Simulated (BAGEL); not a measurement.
**B2H6NP (SMILES BB(N)P): RI-MP2/6-31G(d) (density fitting with qzvpp-jkfit, spherical functions)**

Aim: the energy change on altering one bond length of B2H6NP at RI-MP2/6-31G* (density fitting with qzvpp-jkfit, spherical functions), from 2 runs. 

The calculation is run with BAGEL 1.2.2.

## 1. The system as given

The species is B2H6NP (10 atoms), typed as a singlet with charge 0. SMILES: `BB(N)P`. The shape comes from GFN2-xTB, which is rough for such elements, and wasn't checked as a minimum.

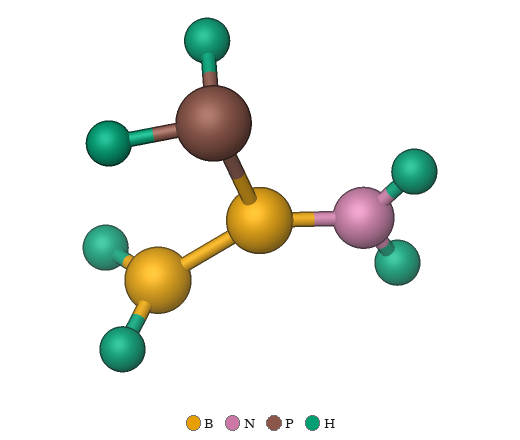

The structure, seen from a chosen angle (boron amber, nitrogen pink, phosphorus brown, hydrogen teal).

## 2. The energy at RI-MP2/6-31G(d) (density fitting with qzvpp-jkfit, spherical functions)

input.json

```json
{ "bagel" : [

{
  "title" : "molecule",
  "basis" : "6-31gs.json",
  "df_basis" : "qzvpp-jkfit",
  "angstrom" : "true",
  "geometry" : [
    { "atom" : "B", "xyz" : [   -1.467360,    0.208990,    0.202310 ] },
    { "atom" : "B", "xyz" : [    0.023320,   -0.372010,   -0.031290 ] },
    { "atom" : "N", "xyz" : [    0.625300,   -1.449030,   -0.652580 ] },
    { "atom" : "P", "xyz" : [    1.258470,    0.914470,    0.804540 ] },
    { "atom" : "H", "xyz" : [   -1.962930,    0.973880,   -0.540310 ] },
    { "atom" : "H", "xyz" : [   -2.033300,    0.070790,    1.223280 ] },
    { "atom" : "H", "xyz" : [    0.116800,   -2.177260,   -1.126850 ] },
    { "atom" : "H", "xyz" : [    1.621630,   -1.605220,   -0.673110 ] },
    { "atom" : "H", "xyz" : [    1.517950,    1.584980,   -0.387910 ] },
    { "atom" : "H", "xyz" : [    0.300130,    1.850390,    1.181910 ] }
  ]
},
{ "title" : "hf" },
{ "title" : "mp2", "ncore" : 8 }

]}
```

The basis set 6-31G* is read from a file made from the Basis Set Exchange's data (not shown).

Command:

```bash
$ BAGEL_NUM_THREADS=1 BAGEL input.json > input.out
```

The program printed:

```text
* using 1 threads per process

  ===============================================================
  ===============================================================

  *** Geometry ***

  { "atom" : "B", "xyz" : [     -2.772909,      0.394934,      0.382310 ] },
  { "atom" : "B", "xyz" : [      0.044068,     -0.702997,     -0.059130 ] },
  { "atom" : "N", "xyz" : [      1.181646,     -2.738270,     -1.233197 ] },
  { "atom" : "P", "xyz" : [      2.378164,      1.728098,      1.520360 ] },
  { "atom" : "H", "xyz" : [     -3.709400,      1.840366,     -1.021038 ] },
  { "atom" : "H", "xyz" : [     -3.842380,      0.133774,      2.311664 ] },
  { "atom" : "H", "xyz" : [      0.220720,     -4.114425,     -2.129438 ] },
  { "atom" : "H", "xyz" : [      3.064437,     -3.033426,     -1.271994 ] },
  { "atom" : "H", "xyz" : [      2.868510,      2.995178,     -0.733044 ] },
  { "atom" : "H", "xyz" : [      0.567164,      3.496730,      2.233486 ] },

  Number of auxiliary basis functions:      463

  Since a DF basis is specified, we compute 2- and 3-index integrals:
    o Being stored without compression. Storage requirement is 0.019 GB

  Number of basis functions:       72
  Number of electrons      :       38

    * METHOD: MOLECULE                             0.20

  *** RHF ***

  === Nuclear Repulsion ===
   131.1422293528

      * DIIS with orbital gradients will be used.

  === RHF iteration (6-31gs.json) ===
      0       -447.85057863          0.02001273           0.05
      1       -447.98457598          0.01019579           0.05
      2       -448.02127826          0.00205924           0.05
      3       -448.02398068          0.00045914           0.05
      4       -448.02413833          0.00017067           0.05
      5       -448.02417756          0.00005575           0.05
      6       -448.02418160          0.00001826           0.05
      7       -448.02418197          0.00000672           0.05
      8       -448.02418202          0.00000198           0.05
      9       -448.02418202          0.00000067           0.05
     10       -448.02418202          0.00000026           0.05
     11       -448.02418202          0.00000009           0.05
     12       -448.02418202          0.00000004           0.05
     13       -448.02418202          0.00000001           0.05
     14       -448.02418202          0.00000001           0.05
    * SCF iteration converged.

    * Permanent dipole moment:
           (   -0.020460,     0.741462,     0.662615) a.u.

    * METHOD: HF                                   0.88

  *** RHF ***

  === Nuclear Repulsion ===
   131.1422293528

      * DIIS with orbital gradients will be used.

  === RHF iteration (6-31gs.json) ===
      0       -448.02418202          0.00000000           0.05
    * SCF iteration converged.

    * Permanent dipole moment:
           (   -0.020460,     0.741462,     0.662615) a.u.

  === DF-MP2 calculation ===

    * freezing 8 orbitals
    * 3-index integral transformation done
    * assembly done

      MP2 correlation energy:   -0.4122707399      0.03

      MP2 total energy:       -448.4364527609

    * METHOD: MP2                                  0.14

  ===============================================================
```

Run time: 1.4 s. Hardware: 1 thread of Arm Neoverse V2, shared host; peak memory 0.099 GiB.

## 3. The distorted shape

input.json

```json
{ "bagel" : [

{
  "title" : "molecule",
  "basis" : "6-31gs.json",
  "df_basis" : "qzvpp-jkfit",
  "angstrom" : true,
  "geometry" : [
    { "atom" : "B", "xyz" : [      -3.256170,       0.906188,       0.482629 ] },
    { "atom" : "B", "xyz" : [       0.023320,      -0.372010,      -0.031290 ] },
    { "atom" : "N", "xyz" : [       0.625300,      -1.449030,      -0.652580 ] },
    { "atom" : "P", "xyz" : [       1.258470,       0.914470,       0.804540 ] },
    { "atom" : "H", "xyz" : [      -3.751740,       1.671078,      -0.259991 ] },
    { "atom" : "H", "xyz" : [      -3.822110,       0.767988,       1.503599 ] },
    { "atom" : "H", "xyz" : [       0.116800,      -2.177260,      -1.126850 ] },
    { "atom" : "H", "xyz" : [       1.621630,      -1.605220,      -0.673110 ] },
    { "atom" : "H", "xyz" : [       1.517950,       1.584980,      -0.387910 ] },
    { "atom" : "H", "xyz" : [       0.300130,       1.850390,       1.181910 ] }
  ]
},

{
  "title" : "hf"
},

{
  "title" : "mp2",
  "ncore" : 8
}

]}
```

The basis set 6-31G* is read from a file made from the Basis Set Exchange's data (not shown).

Command:

```bash
$ BAGEL_NUM_THREADS=1 BAGEL input.json > input.out
```

The program printed:

```text
* using 1 threads per process

  ===============================================================
  ===============================================================

  *** Geometry ***

  { "atom" : "B", "xyz" : [     -6.153270,      1.712447,      0.912037 ] },
  { "atom" : "B", "xyz" : [      0.044068,     -0.702997,     -0.059130 ] },
  { "atom" : "N", "xyz" : [      1.181646,     -2.738270,     -1.233197 ] },
  { "atom" : "P", "xyz" : [      2.378164,      1.728098,      1.520360 ] },
  { "atom" : "H", "xyz" : [     -7.089761,      3.157880,     -0.491312 ] },
  { "atom" : "H", "xyz" : [     -7.222741,      1.451287,      2.841390 ] },
  { "atom" : "H", "xyz" : [      0.220720,     -4.114425,     -2.129438 ] },
  { "atom" : "H", "xyz" : [      3.064437,     -3.033426,     -1.271994 ] },
  { "atom" : "H", "xyz" : [      2.868510,      2.995178,     -0.733044 ] },
  { "atom" : "H", "xyz" : [      0.567164,      3.496730,      2.233486 ] },

  Number of auxiliary basis functions:      463

  Since a DF basis is specified, we compute 2- and 3-index integrals:
    o Being stored without compression. Storage requirement is 0.019 GB

  Number of basis functions:       72
  Number of electrons      :       38

    * METHOD: MOLECULE                             0.20

  *** RHF ***

  === Nuclear Repulsion ===
   114.4223911725

      * DIIS with orbital gradients will be used.

  === RHF iteration (6-31gs.json) ===
      0       -447.63971753          0.01984145           0.05
      1       -447.77112485          0.01115390           0.05
      2       -447.81882182          0.00221645           0.05
      3       -447.82272877          0.00064385           0.05
      4       -447.82304768          0.00026862           0.05
      5       -447.82311891          0.00007094           0.05
      6       -447.82312660          0.00002160           0.05
      7       -447.82312731          0.00000750           0.05
      8       -447.82312742          0.00000367           0.05
      9       -447.82312745          0.00000208           0.05
     10       -447.82312746          0.00000095           0.04
     11       -447.82312746          0.00000026           0.05
     12       -447.82312746          0.00000014           0.05
     13       -447.82312746          0.00000005           0.05
     14       -447.82312746          0.00000002           0.05
     15       -447.82312746          0.00000001           0.05
    * SCF iteration converged.

    * Permanent dipole moment:
           (   -0.393503,     0.700276,     0.630419) a.u.

    * METHOD: HF                                   0.91

  *** RHF ***

  === Nuclear Repulsion ===
   114.4223911725

      * DIIS with orbital gradients will be used.

  === RHF iteration (6-31gs.json) ===
      0       -447.82312746          0.00000000           0.05
    * SCF iteration converged.

    * Permanent dipole moment:
           (   -0.393504,     0.700276,     0.630420) a.u.

  === DF-MP2 calculation ===

    * freezing 8 orbitals
    * 3-index integral transformation done
    * assembly done

      MP2 correlation energy:   -0.4313274538      0.03

      MP2 total energy:       -448.2544549150

    * METHOD: MP2                                  0.14

  ===============================================================
```

It took 1.4 s on 1 thread of Arm Neoverse V2, shared host; peak memory 0.099 GiB.

## 4. Outcome

Level: RI-MP2/6-31G* (density fitting with qzvpp-jkfit, spherical functions), 8 core orbitals frozen.

| quantity | value |
| --- | --- |
| first shape: total energy | -448.43645 Eh |
| first shape: correlation energy (8 core orbitals frozen) | -412.3 mEh |
| distorted shape: total energy | -448.25445 Eh |
| distorted shape: correlation energy (8 core orbitals frozen) | -431.3 mEh |
| energy change with the B1–B2 bond stretched from 1.617 to 3.557 Å | 4.952 eV |

What this shows: One bond (distorted shape) is far stretched, which a spin-restricted single reference describes badly; perturbation theory on it can break down and give far too much correlation. With the B1–B2 bond stretched from 1.617 to 3.557 Å the energy rises by 4.95 eV (478 kJ/mol). The first shape isn't relaxed at this level, so the change isn't measured from a minimum. A restricted reference can't describe the breaking bond well at this length.
